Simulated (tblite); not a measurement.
# Geometry relaxation, with input and output: CH₁₁BSSi₄ (part 1 of 4)

The run: geometry relaxation of CH₁₁BSSi₄. Method and program: GFN2-xTB geometry optimisation, gas phase (tblite 0.8.0).

It belongs to a series of runs on one base structure; here: H on Si replaced by BH2.

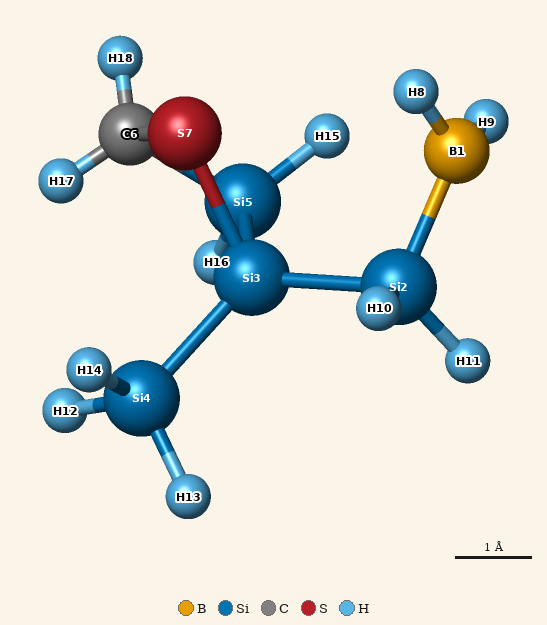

The input geometry (ball-and-stick view, seen at a tilt; atoms are numbered from 1 in the order of the input).

Input file:
```
{"job": {"kind": "relax", "xc": "GFN2-xTB", "basis": "xTB"}, "charge": 0, "multiplicity": 1}
B      2.161200    -2.264000     0.249600
Si     0.313200    -2.222200    -0.422600
Si    -0.432100    -0.178200    -0.128300
Si    -2.626800     0.110900    -0.092500
Si     0.807500     1.493200    -0.807100
C      0.485200     2.337500     0.807600
S      0.461900     0.717300     1.592400
H      2.269000    -2.182500     1.438600
H      2.967300    -1.717900    -0.408500
H     -0.450600    -3.102900     0.510100
H      0.224000    -2.727600    -1.781900
H     -3.056600     1.461200    -0.406300
H     -3.368200    -0.859500    -0.922800
H     -3.070700    -0.172400     1.297700
H      2.216200     1.192300    -1.051800
H      0.294700     2.324200    -1.898500
H     -0.513400     2.814900     0.856700
H      1.309400     2.982100     1.155700
```

The first line tells a small driver script what to run in tblite; the rest is the geometry in Å.

Machine: 1 CPU thread, shared host.

Command:
```bash
OMP_NUM_THREADS=1 python <driver script> task.json out
```

The program's output:
```
step      E/eV     max force
  0    -518.08349    3.771
  1    -518.56867    2.067
  2    -518.92076    1.295
  3    -519.04610    0.943
  4    -519.13932    0.607
  5    -519.18752    0.550
  6    -519.22622    0.396
  7    -519.25897    0.412
  8    -519.28905    0.358
  9    -519.31766    0.370
 10    -519.34144    0.345
 11    -519.35551    0.236
 12    -519.36530    0.204
 13    -519.37247    0.173
 14    -519.37773    0.161
 15    -519.38347    0.191
 16    -519.38939    0.213
 17    -519.39403    0.162
 18    -519.39742    0.123
 19    -519.40068    0.172
 20    -519.40452    0.189
 21    -519.40873    0.158
 22    -519.41227    0.114
 23    -519.41490    0.112
 24    -519.41758    0.151
 25    -519.42115    0.177
 26    -519.42515    0.186
 27    -519.42874    0.157
 28    -519.43185    0.165
 29    -519.43498    0.173
 30    -519.43877    0.176
 31    -519.44335    0.185
 32    -519.44793    0.212
 33    -519.45193    0.208
 34    -519.45555    0.174
 35    -519.45863    0.140
 36    -519.46099    0.135
 37    -519.46298    0.131
 38    -519.46473    0.122
 39    -519.46639    0.134
 40    -519.46795    0.110
 41    -519.46922    0.082
 42    -519.47015    0.073
 43    -519.47099    0.070
 44    -519.47186    0.096
 45    -519.47279    0.106
 46    -519.47385    0.102
 47    -519.47497    0.086
 48    -519.47591    0.078
 49    -519.47662    0.073
 50    -519.47721    0.077
 51    -519.47784    0.072
 52    -519.47860    0.076
 53    -519.47954    0.052
 54    -519.48014    0.064
 55    -519.48082    0.068
 56    -519.48165    0.082
 57    -519.48279    0.088
 58    -519.48403    0.097
 59    -519.48512    0.087
 60    -519.48598    0.069
 61    -519.48683    0.071
 62    -519.48783    0.072
 63    -519.48895    0.092
 64    -519.48994    0.082
 65    -519.49064    0.051
 66    -519.49115    0.049
 67    -519.49161    0.043
 68    -519.49198    0.047
 69    -519.49223    0.041
 70    -519.49243    0.039
 71    -519.49269    0.034
 72    -519.49297    0.036
 73    -519.49323    0.045
 74    -519.49347    0.055
 75    -519.49374    0.055
 76    -519.49413    0.046
 77    -519.49463    0.059
 78    -519.49507    0.051
 79    -519.49532    0.029
 80    -519.49548    0.030
 81    -519.49568    0.033
 82    -519.49598    0.043
 83    -519.49631    0.047
 84    -519.49655    0.036
 85    -519.49672    0.026
 86    -519.49689    0.032
 87    -519.49711    0.041
 88    -519.49738    0.043
 89    -519.49765    0.041
 90    -519.49788    0.034
 91    -519.49809    0.035
 92    -519.49833    0.036
 93    -519.49857    0.032
 94    -519.49879    0.037
 95    -519.49897    0.040
 96    -519.49913    0.033
 97    -519.49925    0.024
 98    -519.49935    0.027
 99    -519.49947    0.027
100    -519.49958    0.022
101    -519.49965    0.014
102    -519.49968    0.013
103    -519.49971    0.014
104    -519.49975    0.018
105    -519.49983    0.028
106    -519.49997    0.037
107    -519.50017    0.035
108    -519.50032    0.021
109    -519.50039    0.021
110    -519.50043    0.021
111    -519.50047    0.020
112    -519.50056    0.021
113    -519.50069    0.032
114    -519.50087    0.037
115    -519.50103    0.032
116    -519.50114    0.023
117    -519.50122    0.021
118    -519.50129    0.021
119    -519.50136    0.019
120    -519.50145    0.027
121    -519.50153    0.026
122    -519.50160    0.017
123    -519.50165    0.019
124    -519.50168    0.019
125    -519.50172    0.018
126    -519.50177    0.018
127    -519.50181    0.013
128    -519.50185    0.013
129    -519.50188    0.016
130    -519.50193    0.021
131    -519.50200    0.026
132    -519.50207    0.023
133    -519.50212    0.011
134    -519.50213    0.010
```

Trajectory as extended XYZ (Å, eV, eV/Å), 45 of the 135 frames kept, from step=0 to step=134:
```
18
Properties=species:S:1:pos:R:3:forces:R:3 step=0 energy=-518.08349
B     2.1612   -2.2640    0.2496   -0.4370   1.2590   0.4730
Si    0.3132   -2.2222   -0.4226    1.5990  -2.8960   0.7370
Si   -0.4321   -0.1782   -0.1283   -0.6550  -0.3780  -0.3820
Si   -2.6268    0.1109   -0.0925   -2.1190  -0.2960   0.6470
Si    0.8075    1.4932   -0.8071    1.3950   1.8140  -2.9970
C     0.4852    2.3375    0.8076   -0.0170   0.8830  -0.1200
S     0.4619    0.7173    1.5924    0.3080  -0.1590   2.7380
H     2.2690   -2.1825    1.4386    0.2490  -0.4100  -0.5960
H     2.9673   -1.7179   -0.4085    0.2580  -0.4230   0.1060
H    -0.4506   -3.1029    0.5101   -0.2340   0.1050  -0.4780
H     0.2240   -2.7276   -1.7819   -0.4240   0.0330  -0.2670
H    -3.0566    1.4612   -0.4063   -0.1580   0.2400  -0.1220
H    -3.3682   -0.8595   -0.9228    0.1900   0.2350   0.0190
H    -3.0707   -0.1724    1.2977   -0.0770   0.1370  -0.2500
H     2.2162    1.1923   -1.0518   -0.0050   0.1150   0.1960
H     0.2947    2.3242   -1.8985    0.0830   0.2000  -0.2580
H    -0.5134    2.8149    0.8567    0.7590  -0.0940   0.3230
H     1.3094    2.9821    1.1557   -0.7140  -0.3630   0.2310
18
Properties=species:S:1:pos:R:3:forces:R:3 step=3 energy=-519.04610
B     2.1534   -2.1843    0.2724    0.3500   0.2980   0.0640
Si    0.3944   -2.3634   -0.3886   -0.1320  -0.0510  -0.1890
Si   -0.4340   -0.1898   -0.1481    0.3290  -0.0890   0.1340
Si   -2.7268    0.1042   -0.0590    0.3120   0.1420  -0.0330
Si    0.8509    1.5652   -0.9186   -0.2620  -0.1450   0.0940
C     0.4980    2.3331    0.7811    0.1720  -0.4720   0.0710
S     0.4626    0.7263    1.7253   -0.3770   0.3240  -0.1120
H     2.2911   -2.2085    1.4188    0.3130  -0.1180   0.3550
H     2.9881   -1.7444   -0.4021    0.3780  -0.0250  -0.0700
H    -0.4803   -3.1143    0.4878   -0.4620  -0.4270  -0.0250
H     0.1933   -2.7278   -1.7974   -0.2520  -0.0470   0.0350
H    -3.0712    1.4766   -0.4147   -0.2050   0.0620  -0.0470
H    -3.3681   -0.8545   -0.9321   -0.2130  -0.1040  -0.2160
H    -3.0891   -0.1670    1.3042   -0.4110  -0.0270   0.4970
H     2.2412    1.1999   -1.0459    0.3620   0.1520  -0.0810
H     0.2880    2.3674   -1.9537   -0.0670   0.6010  -0.7230
H    -0.4768    2.8153    0.8787    0.2170  -0.0640   0.0520
H     1.2763    2.9724    1.1803   -0.0520  -0.0100   0.1960
18
Properties=species:S:1:pos:R:3:forces:R:3 step=6 energy=-519.22622
B     2.1788   -2.1312    0.2899    0.0540  -0.2090   0.0220
Si    0.4130   -2.4213   -0.3830   -0.0870   0.2170   0.2150
Si   -0.4043   -0.2047   -0.1372    0.0340  -0.0350   0.1610
Si   -2.7341    0.1078   -0.0427    0.1610  -0.1200   0.1090
Si    0.8437    1.5848   -0.9640   -0.0880   0.0530  -0.0880
C     0.5186    2.2977    0.7808    0.0190   0.1730  -0.0640
S     0.4202    0.7548    1.7595   -0.2540  -0.1920  -0.2350
H     2.3358   -2.2285    1.4441    0.2220   0.0580  -0.0140
H     3.0389   -1.7548   -0.4060    0.1070   0.0340   0.0990
H    -0.5352   -3.1623    0.4676   -0.0350  -0.1660  -0.2510
H     0.1533   -2.7346   -1.7990   -0.1340  -0.0510   0.1140
H    -3.0997    1.4849   -0.4214   -0.0970  -0.1770   0.0530
H    -3.3865   -0.8547   -0.9511    0.0290   0.2070   0.1330
H    -3.1392   -0.1641    1.3449   -0.1770   0.0900  -0.1750
H     2.2759    1.2262   -1.0542   -0.2270   0.2930  -0.1240
H     0.2901    2.4379   -2.0363    0.3100  -0.0080   0.1210
H    -0.4404    2.8059    0.8883   -0.0260  -0.0340  -0.1160
H     1.2625    2.9624    1.2083    0.1880  -0.1300   0.0400
18
Properties=species:S:1:pos:R:3:forces:R:3 step=9 energy=-519.31766
B     2.2041   -2.1441    0.2993   -0.0020  -0.1270  -0.0120
Si    0.4017   -2.4055   -0.3566    0.2290  -0.2110   0.0870
Si   -0.3860   -0.2151   -0.1115   -0.2360   0.0670  -0.2770
Si   -2.7033    0.0966   -0.0242   -0.2560   0.0300   0.0280
Si    0.8203    1.5920   -0.9841    0.0710   0.0760  -0.0260
C     0.5305    2.2984    0.7741   -0.0650  -0.0140  -0.1000
S     0.3614    0.7455    1.7319    0.1100   0.0180   0.3270
H     2.3919   -2.2278    1.4583    0.1010   0.0190  -0.1870
H     3.0779   -1.7534   -0.3926   -0.1780  -0.0870   0.1760
H    -0.5669   -3.2129    0.4218    0.1160   0.0100  -0.1730
H     0.1158   -2.7437   -1.7752   -0.0060   0.0830   0.2540
H    -3.1268    1.4589   -0.4149    0.0410  -0.1620   0.0830
H    -3.3922   -0.8261   -0.9412    0.0790   0.0750   0.0940
H    -3.1921   -0.1502    1.3426   -0.0490   0.0520  -0.1580
H     2.2593    1.2846   -1.0796   -0.1290   0.1710  -0.1160
H     0.3380    2.4729   -2.0591    0.1620   0.0070   0.1060
H    -0.4290    2.7995    0.8732   -0.0330   0.1730  -0.0590
H     1.2868    2.9368    1.2262    0.0460  -0.1800  -0.0470
18
Properties=species:S:1:pos:R:3:forces:R:3 step=12 energy=-519.36530
B     2.2170   -2.1625    0.3054    0.0200  -0.0910   0.0380
Si    0.4212   -2.4228   -0.3319   -0.0010   0.0140  -0.0210
Si   -0.3981   -0.2145   -0.1250   -0.0330  -0.0030  -0.0410
Si   -2.7131    0.0932   -0.0102   -0.0080   0.0110  -0.0350
Si    0.8123    1.6035   -0.9968   -0.0570  -0.0600   0.1360
C     0.5292    2.2939    0.7648   -0.0920  -0.0990   0.1410
S     0.3391    0.7461    1.7490    0.0260   0.0960  -0.0910
H     2.4358   -2.2281    1.4502    0.0440  -0.0530   0.0910
H     3.0841   -1.7622   -0.3703   -0.0240  -0.0140  -0.0860
H    -0.5738   -3.2423    0.3788    0.0560  -0.0390   0.0440
H     0.0940   -2.7395   -1.7370    0.0630   0.0620   0.0310
H    -3.1398    1.4341   -0.4039   -0.0180   0.1660  -0.0030
H    -3.3904   -0.8073   -0.9304   -0.0660  -0.1630  -0.1030
H    -3.2308   -0.1377    1.3309   -0.0930  -0.0260   0.1290
H     2.2436    1.3353   -1.1078    0.1260   0.0400  -0.1050
H     0.3805    2.4995   -2.0666    0.0160   0.1080  -0.0100
H    -0.4222    2.8154    0.8594    0.0490   0.1380  -0.0100
H     1.3026    2.9021    1.2298   -0.0070  -0.0860  -0.1070
18
Properties=species:S:1:pos:R:3:forces:R:3 step=15 energy=-519.38347
B     2.2264   -2.1818    0.3136    0.0550   0.0020   0.0480
Si    0.4299   -2.4280   -0.3218   -0.0440   0.0810   0.0710
Si   -0.4087   -0.2158   -0.1353    0.0190  -0.0480   0.1050
Si   -2.7257    0.0929   -0.0088   -0.1480  -0.0200  -0.0070
Si    0.8064    1.6037   -0.9900    0.0790   0.0540  -0.1300
C     0.5172    2.2840    0.7734    0.0240   0.1130  -0.1320
S     0.3325    0.7531    1.7487   -0.1130  -0.1530  -0.0220
H     2.4592   -2.2363    1.4575    0.0230  -0.0800   0.0540
H     3.0809   -1.7692   -0.3723   -0.0140  -0.0400  -0.0710
H    -0.5675   -3.2589    0.3685    0.0340  -0.0390   0.0920
H     0.0945   -2.7291   -1.7201    0.0600   0.0250  -0.1240
H    -3.1462    1.4443   -0.3989    0.0040   0.0380   0.0130
H    -3.3966   -0.8198   -0.9373   -0.0010  -0.0300   0.0120
H    -3.2571   -0.1357    1.3388   -0.0120  -0.0050  -0.0510
H     2.2498    1.3618   -1.1332   -0.0390   0.0250  -0.0300
H     0.4007    2.5221   -2.0658    0.0100  -0.0010   0.1220
H    -0.4143    2.8419    0.8540    0.0040   0.0610   0.0630
H     1.3098    2.8771    1.2172    0.0590   0.0170  -0.0140
18
Properties=species:S:1:pos:R:3:forces:R:3 step=18 energy=-519.39742
B     2.2394   -2.1986    0.3261   -0.0540   0.0530  -0.0070
Si    0.4306   -2.4208   -0.3070    0.0190  -0.0340  -0.0160
Si   -0.4176   -0.2208   -0.1318   -0.0970   0.0510  -0.0160
Si   -2.7521    0.0914   -0.0107    0.0030   0.0250  -0.0330
Si    0.8086    1.6060   -0.9954   -0.0190  -0.0550  -0.0280
C     0.5103    2.2870    0.7668    0.0750   0.0040  -0.0450
S     0.3125    0.7449    1.7412   -0.0790   0.0940   0.0040
H     2.4817   -2.2552    1.4711    0.0330  -0.0780  -0.0500
H     3.0756   -1.7812   -0.3840   -0.0130  -0.0730   0.0290
H    -0.5554   -3.2773    0.3744    0.0510   0.0060   0.0590
H     0.1064   -2.7153   -1.7197    0.0860   0.0450   0.0360
H    -3.1507    1.4582   -0.3927    0.0040  -0.0920   0.0180
H    -3.4032   -0.8363   -0.9424   -0.0080   0.0400   0.0450
H    -3.2813   -0.1356    1.3397   -0.0110  -0.0060  -0.0850
H     2.2524    1.3860   -1.1589   -0.0170  -0.0120   0.0120
H     0.4165    2.5433   -2.0498   -0.0620   0.0650   0.0080
H    -0.4058    2.8722    0.8582    0.0560  -0.0500   0.0480
H     1.3234    2.8582    1.2033    0.0300   0.0160   0.0240
18
Properties=species:S:1:pos:R:3:forces:R:3 step=21 energy=-519.40873
B     2.2411   -2.2010    0.3360   -0.0250  -0.0290  -0.0160
Si    0.4337   -2.4202   -0.2954   -0.0400   0.0690   0.0170
Si   -0.4400   -0.2175   -0.1302    0.0020   0.0140  -0.0640
Si   -2.7730    0.0923   -0.0168    0.1510  -0.0450   0.0010
Si    0.8068    1.6017   -1.0092   -0.1110   0.0100   0.0660
C     0.5192    2.2912    0.7533    0.0150  -0.0720   0.1340
S     0.2802    0.7541    1.7376   -0.0020   0.1410  -0.0110
H     2.5064   -2.2865    1.4732    0.0160  -0.0470  -0.0380
H     3.0711   -1.8046   -0.3892    0.0420  -0.0180   0.0200
H    -0.5371   -3.2915    0.3904    0.0400   0.0190   0.0100
H     0.1315   -2.6967   -1.7160    0.0520   0.0040   0.0450
H    -3.1554    1.4560   -0.3860   -0.0610   0.0590  -0.0510
H    -3.4114   -0.8426   -0.9396   -0.0710  -0.0130  -0.0480
H    -3.3037   -0.1372    1.3257   -0.0470  -0.0280   0.0310
H     2.2515    1.4026   -1.1772    0.0050  -0.0520   0.0040
H     0.4169    2.5726   -2.0354   -0.0700   0.0310  -0.0160
H    -0.3872    2.8871    0.8700    0.0670  -0.0220  -0.0700
H     1.3405    2.8465    1.1972    0.0360  -0.0210  -0.0130
18
Properties=species:S:1:pos:R:3:forces:R:3 step=24 energy=-519.41758
B     2.2414   -2.2094    0.3413    0.0610  -0.0270  -0.0160
Si    0.4305   -2.4070   -0.2826    0.0080   0.0590   0.0420
Si   -0.4566   -0.2123   -0.1360    0.1070   0.0210   0.0100
Si   -2.7753    0.0887   -0.0226   -0.1040   0.0080  -0.0010
Si    0.7940    1.6013   -1.0122    0.0370   0.1140  -0.0040
C     0.5293    2.2894    0.7550    0.0200   0.0380  -0.0270
S     0.2524    0.7732    1.7345    0.0000  -0.1070   0.1060
H     2.5285   -2.3183    1.4699   -0.0060  -0.0420  -0.0050
H     3.0718   -1.8262   -0.3900    0.0460  -0.0010   0.0070
H    -0.5160   -3.3005    0.4048   -0.0090   0.0200  -0.0070
H     0.1595   -2.6810   -1.7068    0.0000  -0.0260   0.0000
H    -3.1660    1.4574   -0.3863   -0.0280  -0.0260  -0.0410
H    -3.4261   -0.8474   -0.9418   -0.0240   0.0320  -0.0260
H    -3.3271   -0.1418    1.3149    0.0020  -0.0200  -0.0070
H     2.2455    1.4097   -1.1918   -0.1070  -0.0640   0.0110
H     0.4088    2.5978   -2.0216   -0.0640  -0.0320   0.0170
H    -0.3651    2.8992    0.8695    0.0130   0.0750  -0.0690
H     1.3618    2.8336    1.1903    0.0490  -0.0220   0.0110
```

The GFN2-xTB geometry optimisation behind this (18 atoms in its input) took 6.3 s on one thread of Intel Xeon at 2.5 GHz, with a peak memory of 0.18 GiB. The machine was shared with other jobs, which can slow a run.
